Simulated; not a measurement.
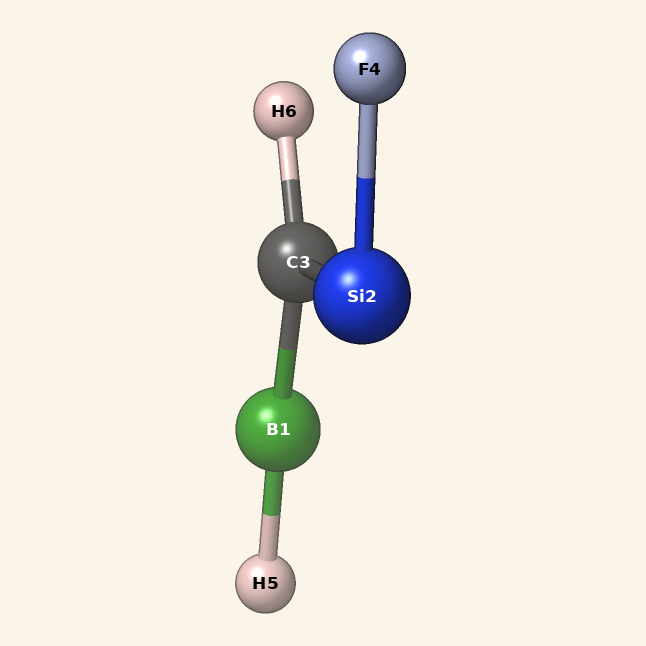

C3 lies behind Si2. The molecule seen a little off the Si2–C3 bond, Si2 in front. Depth is shown by fading: the farther an atom, the more it takes the colour of the background. Computed geometry: PBE0-D4/def2-TZVP optimisation. No frequency run is at hand to confirm it as a minimum.

Q: What is the torsion angle F4–Si2–C3–B1? The sign is positive where the front bond must turn clockwise to cover the back bond.

A: 180°, antiperiplanar (anti).

A run of the PBE0-D4/def2-TZVP calculation behind this (6 atoms in its input) took 21 s of wall time on 2 threads of Arm Neoverse V2. The host was shared, so the time is rough. The program was a development build.
